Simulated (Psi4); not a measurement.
Single-point calculation of SnH$_{2}$I$_{2}$

System: SnH$_{2}$I$_{2}$, SMILES [I][SnH2][I].
Method: MP2/def2-QZVPP, RHF, core potentials def2 (Psi4 1.11).

The geometry was optimised with PBE0/def2-TZVP.

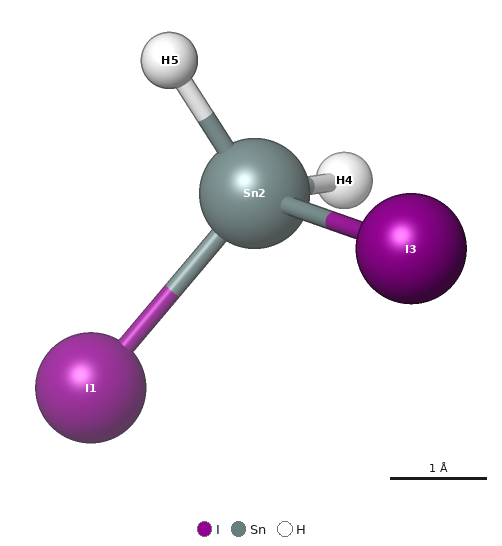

*The structure (ball-and-stick view, seen at a tilt; atoms are numbered from 1 in the order of the input). Sticks mark near contacts.*

Input (job.inp)
```
memory 4400 MB

molecule mol {
  0 1
  I
  Sn 1 r2
  I 2 r3 1 a3
  H 2 r4 1 a4 3 d4
  H 2 r5 4 a5 3 d5

  r2 = 2.674086
  r3 = 2.67425
  a3 = 108.48106
  r4 = 1.700063
  a4 = 108.39084
  d4 = 117.34397
  r5 = 1.700081
  a5 = 114.95696
  d5 = 121.22986
  units angstrom
  symmetry c1
}

set basis def2-QZVPP
set reference rhf
set scf_type df
set num_frozen_docc 12

energy('mp2')
```

Run on 2 threads of AMD EPYC (Zen 3), 192 GiB of memory available, shared host.

Run as:
```bash
psi4 job.inp job.out -n 2
```

The program's output
```
Psi4 1.11 release

   => Loading Basis Set <=

    Name: DEF2-QZVPP
    Role: ORBITAL
    Keyword: BASIS

    !!!  WARNING: ECP capability is in beta. Please check occupations closely.  !!!

         ---------------------------------------------------------
                                   SCF
                              RHF Reference
                        2 Threads,   4196 MiB Core
         ---------------------------------------------------------

  ==> Geometry <==

    Molecular point group: c1
    Full point group: C1

    Geometry (in Angstrom), charge = 0, multiplicity = 1:

       Center              X                  Y                   Z               Mass
    ------------   -----------------  -----------------  -----------------  -----------------
         I            0.000002693955     0.852689455023    -2.060084438850   126.904471900000
         SN           0.000002693955     0.852689455023     0.614001561150   119.902201630000
         I            0.000002693955    -1.683645443235     1.461715160413   126.904471900000
         H            1.432982666142     1.593698780736     1.150366905378     1.007825032230
         H           -1.433981610442     1.594044914234     1.147252444320     1.007825032230

  Running in c1 symmetry.

  Rotational constants: A =      0.07996  B =      0.01406  C =      0.01202 [cm^-1]
  Rotational constants: A =   2397.02666  B =    421.38357  C =    360.49976 [MHz]
  Nuclear repulsion =  322.493702734469366

  Charge       = 0
  Multiplicity = 1
  Electrons    = 74
  Nalpha       = 37
  Nbeta        = 37

  ==> Algorithm <==

  SCF Algorithm Type is DF.
  DIIS enabled.
  MOM disabled.
  Fractional occupation disabled.
  Guess Type is SAD.
  Energy threshold   = 1.00e-08
  Density threshold  = 1.00e-08
  Integral threshold = 1.00e-12

  ==> Primary Basis <==

  Basis Set: DEF2-QZVPP
    Blend: DEF2-QZVPP
    Number of shells: 86
    Number of basis functions: 306
    Number of Cartesian functions: 382
    Spherical Harmonics?: true
    Max angular momentum: 4

  Core potential: DEF2-QZVPP
    Number of shells: 12
    Number of ECP primitives: 76
    Number of ECP core electrons: 84
    Max angular momentum: 3

   => Loading Basis Set <=

    Name: (DEF2-QZVPP AUX)
    Role: JKFIT
    Keyword: DF_BASIS_SCF

  ==> Integral Setup <==

  DFHelper Memory: AOs need 0.474 GiB; user supplied 3.073 GiB.
  SCF_SUBTYPE=INCORE selected. In-core MEM_DF algorithm will be used.
  Using in-core AOs.

  ==> MemDFJK: Density-Fitted J/K Matrices <==

    J tasked:                   Yes
    K tasked:                   Yes
    wK tasked:                   No
    Memory [MiB]:              3147
    Algorithm:                 Core
    Schwarz Cutoff:           1E-12
    Mask sparsity (%):       7.3754
    Fitting Condition:        1E-10

   => Auxiliary Basis Set <=

  Basis Set: (DEF2-QZVPP AUX)
    Blend: DEF2-UNIVERSAL-JKFIT
    Number of shells: 150
    Number of basis functions: 690
    Number of Cartesian functions: 967
    Spherical Harmonics?: true
    Max angular momentum: 5

  Minimum eigenvalue in the overlap matrix is 2.0545958543E-04.
  Reciprocal condition number of the overlap matrix is 3.0220936336E-05.
    Using symmetric orthogonalization.

  ==> Pre-Iterations <==

  SCF Guess: Superposition of Atomic Densities via on-the-fly atomic UHF (no occupation information).

   -------------------------
    Irrep   Nso     Nmo
   -------------------------
     A        306     306
   -------------------------
    Total     306     306
   -------------------------

  ==> Iterations <==

                           Total Energy        Delta E     RMS |[F,P]|

   @DF-RHF iter SAD:  -801.64583767409954   -8.01646e+02   0.00000e+00
   @DF-RHF iter   1:  -807.10470126970154   -5.45886e+00   4.35530e-03 ADIIS/DIIS
   @DF-RHF iter   2:  -807.74700159132419   -6.42300e-01   2.87263e-03 ADIIS/DIIS
   @DF-RHF iter   3:  -807.92746300018518   -1.80461e-01   3.03588e-04 ADIIS/DIIS
   @DF-RHF iter   4:  -807.93032028760217   -2.85729e-03   1.61000e-04 ADIIS/DIIS
   @DF-RHF iter   5:  -807.93107622932962   -7.55942e-04   2.55402e-05 DIIS
   @DF-RHF iter   6:  -807.93113583391653   -5.96046e-05   7.64829e-06 DIIS
   @DF-RHF iter   7:  -807.93114046291203   -4.62900e-06   2.65112e-06 DIIS
   @DF-RHF iter   8:  -807.93114130407241   -8.41160e-07   9.35809e-07 DIIS
   @DF-RHF iter   9:  -807.93114141480839   -1.10736e-07   3.67561e-07 DIIS
   @DF-RHF iter  10:  -807.93114143993023   -2.51218e-08   9.89782e-08 DIIS
   @DF-RHF iter  11:  -807.93114144230492   -2.37469e-09   2.27657e-08 DIIS
   @DF-RHF iter  12:  -807.93114144242838   -1.23464e-10   8.93176e-09 DIIS
  Energy and wave function converged.

  ==> Post-Iterations <==

    Orbital Energies [Eh]
    ---------------------

    Doubly Occupied:

       1A     -7.735997     2A     -7.735922     3A     -5.921156
       4A     -5.588188     5A     -5.588112     6A     -5.582123
       7A     -5.582050     8A     -5.581993     9A     -5.581920
      10A     -4.112356    11A     -4.110749    12A     -4.108031
      13A     -2.283458    14A     -2.283381    15A     -2.280545
      16A     -2.280469    17A     -2.280405    18A     -2.280329
      19A     -2.273605    20A     -2.273605    21A     -2.273532
      22A     -2.273532    23A     -1.380505    24A     -1.380309
      25A     -1.377398    26A     -1.373257    27A     -1.372639
      28A     -0.905724    29A     -0.884783    30A     -0.668310
      31A     -0.498929    32A     -0.453152    33A     -0.433728
      34A     -0.385800    35A     -0.382353    36A     -0.379618
      37A     -0.371758

    Virtual:

      38A      0.032735    39A      0.054637    40A      0.087557
      41A      0.098533    42A      0.107550    43A      0.131267
      44A      0.131871    45A      0.133012    46A      0.159399
      47A      0.198117    48A      0.199726    49A      0.209173
      50A      0.217955    51A      0.218557    52A      0.218651
      53A      0.239862    54A      0.253918    55A      0.258643
      56A      0.272382    57A      0.295055    58A      0.295292
      59A      0.322376    60A      0.322503    61A      0.346298
      62A      0.367539    63A      0.391732    64A      0.398378
      65A      0.421359    66A      0.429024    67A      0.441850
      68A      0.458122    69A      0.468032    70A      0.498167
      71A      0.516841    72A      0.537658    73A      0.568196
      74A      0.600435    75A      0.627143    76A      0.641008
      77A      0.655717    78A      0.672893    79A      0.703098
      80A      0.705663    81A      0.723400    82A      0.739545
      83A      0.759840    84A      0.761035    85A      0.783374
      86A      0.788671    87A      0.792723    88A      0.813425
      89A      0.817345    90A      0.818919    91A      0.819806
      92A      0.872752    93A      0.887919    94A      0.894128
      95A      0.927215    96A      0.941448    97A      0.944969
      98A      0.965501    99A      0.980203   100A      0.984267
     101A      0.984295   102A      0.985631   103A      0.999404
     104A      1.000459   105A      1.005247   106A      1.023542
     107A      1.039968   108A      1.041714   109A      1.057389
     110A      1.059101   111A      1.080595   112A      1.091383
     113A      1.094601   114A      1.112406   115A      1.125529
     116A      1.133760   117A      1.179933   118A      1.182718
     119A      1.200870   120A      1.298457   121A      1.331184
     122A      1.360481   123A      1.394760   124A      1.410631
     125A      1.420546   126A      1.425890   127A      1.435720
     128A      1.454718   129A      1.466913   130A      1.506649
     131A      1.515368   132A      1.534096   133A      1.573702
     134A      1.573806   135A      1.580916   136A      1.583472
     137A      1.588702   138A      1.608068   139A      1.613518
     140A      1.642483   141A      1.650600   142A      1.660048
     143A      1.667978   144A      1.685771   145A      1.686900
     146A      1.710424   147A      1.726483   148A      1.729450
     149A      1.753230   150A      1.782549   151A      1.878259
     152A      1.894351   153A      1.896205   154A      1.908999
     155A      1.924282   156A      1.961114   157A      1.963266
     158A      2.038829   159A      2.061481   160A      2.079693
     161A      2.103655   162A      2.107484   163A      2.113347
     164A      2.113427   165A      2.113573   166A      2.113857
     167A      2.117829   168A      2.147499   169A      2.174989
     170A      2.202270   171A      2.216344   172A      2.249807
     173A      2.257089   174A      2.322570   175A      2.357850
     176A      2.369268   177A      2.379700   178A      2.416197
     179A      2.418882   180A      2.474160   181A      2.478195
     182A      2.574298   183A      2.584173   184A      2.589368
     185A      2.632069   186A      2.642949   187A      2.692812
     188A      2.762661   189A      2.769574   190A      2.795763
     191A      2.867934   192A      2.941480   193A      2.944432
     194A      2.950370   195A      2.955263   196A      2.963730
     197A      2.971419   198A      2.993472   199A      3.008685
     200A      3.010964   201A      3.019744   202A      3.083237
     203A      3.125348   204A      3.139092   205A      3.150532
     206A      3.185988   207A      3.194424   208A      3.329752
     209A      3.363523   210A      3.453716   211A      3.455254
     212A      3.466201   213A      3.475297   214A      3.479337
     215A      3.532511   216A      3.567879   217A      3.609499
     218A      3.665344   219A      3.693966   220A      3.722467
     221A      3.746380   222A      3.749578   223A      3.753720
     224A      3.754031   225A      3.754698   226A      3.770089
     227A      3.780539   228A      3.816783   229A      3.817002
     230A      3.837893   231A      3.895417   232A      3.906973
     233A      3.908881   234A      3.948753   235A      3.973813
     236A      4.132210   237A      4.134366   238A      4.296112
     239A      5.997087   240A      6.066683   241A      6.076253
     242A      6.092123   243A      6.093028   244A      6.139430
     245A      6.182195   246A      6.221547   247A      6.250707
     248A      6.321865   249A      6.452452   250A      6.477687
     251A      6.515069   252A      6.528534   253A      6.571247
     254A      6.642390   255A      8.059885   256A      8.061110
     257A      8.095551   258A      8.100142   259A      8.293691
     260A      8.324177   261A      8.328911   262A      8.360216
     263A      8.483084   264A      8.690814   265A      8.731919
     266A      8.761207   267A      8.776294   268A      8.851619
     269A      9.236893   270A      9.250165   271A      9.922010
     272A      9.959202   273A      9.984791   274A     10.003856
     275A     10.009265   276A     10.093878   277A     10.261242
     278A     12.275973   279A     12.276268   280A     12.277088
     281A     12.281139   282A     12.291058   283A     12.299946
     284A     12.306389   285A     12.315274   286A     12.348751
     287A     12.354071   288A     12.354394   289A     12.366427
     290A     12.380232   291A     12.392910   292A     12.977062
     293A     14.862170   294A     14.958174   295A     35.356963
     296A     35.382901   297A     35.389301   298A     40.354575
     299A     40.356556   300A     40.358653   301A     40.359083
     302A     40.405639   303A     40.414538   304A     73.175133
     305A     79.226550   306A     79.332518

    Final Occupation by Irrep:
              A
    DOCC [    37 ]
    NA   [    37 ]
    NB   [    37 ]

  @DF-RHF Final Energy:  -807.93114144242838

   => Energetics <=

    Nuclear Repulsion Energy =            322.4937027344693661
    One-Electron Energy =               -2056.3302381943590262
    Two-Electron Energy =                 925.9053940174611625
    Total Energy =                       -807.9311414424283839

Computation Completed

Properties will be evaluated at   0.000000,   0.000000,   0.000000 [a0]

Properties computed using the SCF density matrix

 Multipole Moments:

 ------------------------------------------------------------------------------------
     Multipole            Electronic (a.u.)      Nuclear  (a.u.)        Total (a.u.)
 ------------------------------------------------------------------------------------

 L = 1.  Multiply by 2.5417464519 to convert [e a0] to [Debye]
 Dipole X            :          0.0018167           -0.0015212            0.0002955
 Dipole Y            :         -1.6009517            2.2166714            0.6157198
 Dipole Z            :         -1.1579545            1.5995053            0.4415507
 Magnitude           :                                                    0.7576793

 ------------------------------------------------------------------------------------

	total time  =         15 seconds =       0.25 minutes

  //>>>>>>>>>>>>>>>>>>>>>>>>>>>>>>>>>>>//
  //               DFMP2               //
  //<<<<<<<<<<<<<<<<<<<<<<<<<<<<<<<<<<<//

   => Loading Basis Set <=

    Name: (DEF2-QZVPP AUX)
    Role: RIFIT
    Keyword: DF_BASIS_MP2

	 --------------------------------------------------------
	                          DF-MP2
	      2nd-Order Density-Fitted Moller-Plesset Theory
	              RMP2 Wavefunction,   2 Threads

	 --------------------------------------------------------

   => Auxiliary Basis Set <=

  Basis Set: (DEF2-QZVPP AUX)
    Blend: DEF2-QZVPP-RI
    Number of shells: 182
    Number of basis functions: 940
    Number of Cartesian functions: 1417
    Spherical Harmonics?: true
    Max angular momentum: 6

	 --------------------------------------------------------
	                 NBF =   306, NAUX =   940
	 --------------------------------------------------------
	   CLASS    FOCC     OCC    AOCC    AVIR     VIR    FVIR
	   PAIRS      12      37      25     269     269       0
	 --------------------------------------------------------

	-----------------------------------------------------------
	 ==================> DF-MP2 Energies <====================
	-----------------------------------------------------------
	 Reference Energy          =    -807.9311414424283839 [Eh]
	 Singles Energy            =      -0.0000000000000000 [Eh]
	 Same-Spin Energy          =      -0.6775498505744628 [Eh]
	 Opposite-Spin Energy      =      -1.1931500241760915 [Eh]
	 Correlation Energy        =      -1.8706998747505543 [Eh]
	 Total Energy              =    -809.8018413171789689 [Eh]
	-----------------------------------------------------------
	 ================> DF-SCS-MP2 Energies <==================
	-----------------------------------------------------------
	 SCS Same-Spin Scale       =       0.3333333333333333 [-]
	 SCS Opposite-Spin Scale   =       1.2000000000000000 [-]
	 SCS Same-Spin Energy      =      -0.2258499501914876 [Eh]
	 SCS Opposite-Spin Energy  =      -1.4317800290113099 [Eh]
	 SCS Correlation Energy    =      -1.6576299792027975 [Eh]
	 SCS Total Energy          =    -809.5887714216312361 [Eh]
	-----------------------------------------------------------

	total time  =          5 seconds =       0.08 minutes

    Psi4 run time: 0:00:20.60
```

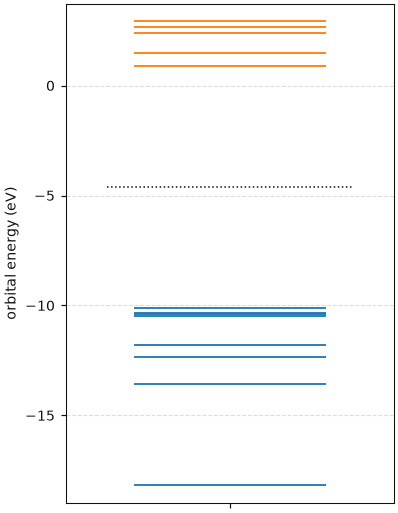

*Orbital energies near the frontier (SCF reference); the dotted line parts filled from empty levels, and levels within 0.02 eV of each other stand side by side.*

Highest filled −10.12 eV, lowest empty 0.89 eV, 11.01 eV apart.

Results in brief

| quantity | value |
| --- | --- |
| outcome | converged |
| total energy | −809.801841 hartree |
| SCF energy | −807.931141 hartree |
| MP2 energy | −809.801841 hartree |
| correlation energy | −1.870700 hartree |
| basis functions | 306 |
| HOMO of the SCF reference | −10.12 eV |
| LUMO of the SCF reference | 0.89 eV |
| wall time | 22 s (CPU time 48 s) |
| peak memory | 1 GiB |
